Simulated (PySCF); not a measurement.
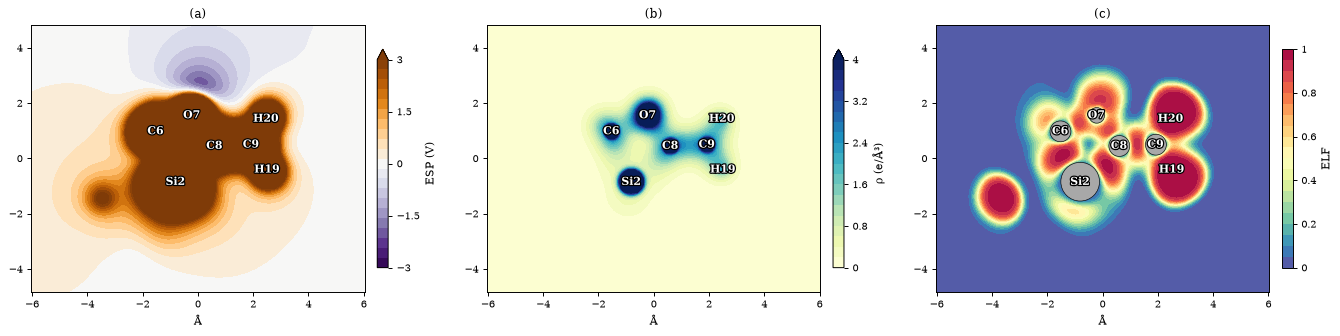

Figure. C5H11BO2Si. (a) electrostatic potential; (b) electron density; (c) electron localisation function on the plane of atoms Si2, C6 and O7. Grey discs cover the atomic cores in the ELF map.

Geometry: GFN2-xTB.

Theory: PBE0/pcSseg-1, SCF density, gas phase, non-relativistic in PySCF 2.14.0.

```
atom    x (Å)    y (Å)    z (Å)
   B  -1.1145  -2.0770   0.0843
  Si  -0.5114  -0.2276   0.0402
   C   0.9431   0.0866  -1.2092
   O   1.8966  -0.9613  -1.2251
   C   2.6466  -1.0442  -0.0461
   C  -0.2836   0.8312   1.6691
   O  -1.3164   1.7515   1.2862
   C  -1.6928   1.2827   0.0484
   C  -2.6175   1.8459  -0.7156
   H  -0.8315  -2.8040   0.9546
   H  -1.7645  -2.5114  -0.7830
   H   1.4442   1.0450  -1.0147
   H   0.5452   0.1218  -2.2245
   H   3.1844  -0.1081   0.1497
   H   3.3632  -1.8515  -0.1860
   H   2.0087  -1.2668   0.8202
   H   0.6541   1.3752   1.8121
   H  -0.5521   0.3630   2.6197
   H  -2.8709   1.4190  -1.6677
   H  -3.1360   2.7409  -0.4157
```

**Read the bonding off the picture.**

The plane passes through Si, C, O and H nuclei. C–C (1.33 Å): ρ is about 2.3 e/Å³ halfway; the ELF peaks at about 0.95 between the atoms: a short, multiple covalent bond. C–O (1.38 Å): the density is about 2.3 e/Å³ at the midpoint, with its minimum of 1.9 e/Å³ about 0.5 Å from C; the ELF peaks at about 0.90 between the atoms: a polar covalent bond. C–Si (1.92 Å): ρ at the midpoint is about 0.87 e/Å³; the ELF peaks at about 0.95 between the atoms, as expected for a shared electron pair. C–H (1.07 Å): ρ at the midpoint is about 2 e/Å³; the ELF climbs to about 1 towards the hydrogen, as it does in any bond to H: an ordinary covalent bond to hydrogen. C–O (1.44 Å): the density is about 2 e/Å³ at the midpoint, with its minimum of 1.7 e/Å³ about 0.5 Å from C; the ELF peaks at about 0.90 between the atoms: a shared but strongly polarised pair. The ELF also peaks beside O7, away from the bonds: lone-pair regions. Outside the dense part of the molecule the potential is most negative (−2.0 V) near O7.

Time and hardware: the PBE0/pcSseg-1 NMR shielding run behind this (20 atoms in its input) took 57 s (wall time) on one thread of Arm Neoverse V2, with a peak memory of 1 GiB. The host was shared with other jobs.
